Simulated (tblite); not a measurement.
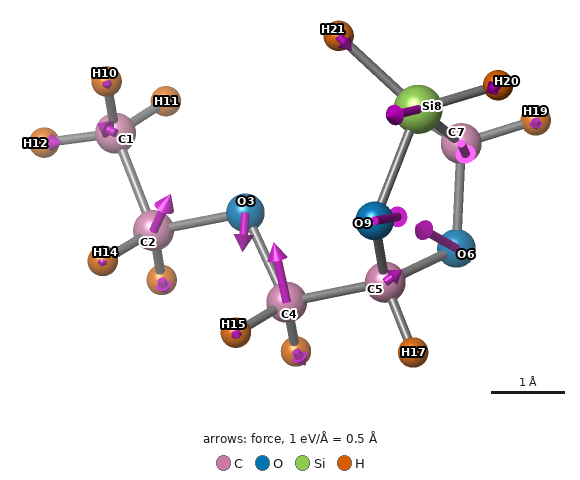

Starting geometry of C5H12O3Si with the computed forces as purple arrows. Style: ball-and-stick. Shown at a tilt.

The calculation used tblite, GFN2-xTB geometry optimisation, gas phase. 

What follows when this structure is relaxed?

It isn't relaxed: the largest force vector, on O atoms, is 2.33 eV/Å. The final displacements have little in common with the starting forces (cosine between the two patterns 0.12). After 110 geometry steps the energy has fallen by 9.71 kcal/mol. The atom that moves furthest after the best rigid fit is an H atom (0.83 Å). Largest moves by element: H 0.83 Å, Si 0.50 Å, C 0.34 Å, O 0.19 Å. Among the contacts that change: C–O 1.456 → 1.389 Å, C–Si 1.860 → 1.913 Å, O–Si 1.685 → 1.640 Å, C–O 1.443 → 1.399 Å. Bond angles that change, for instance: O–C–Si 106.9° → 102.1°, O–Si–H 109.4° → 104.9°, O–C–O 114.7° → 110.9°. Cost: 0.89 s on 1 thread of Arm Neoverse V1, with other jobs on the host.
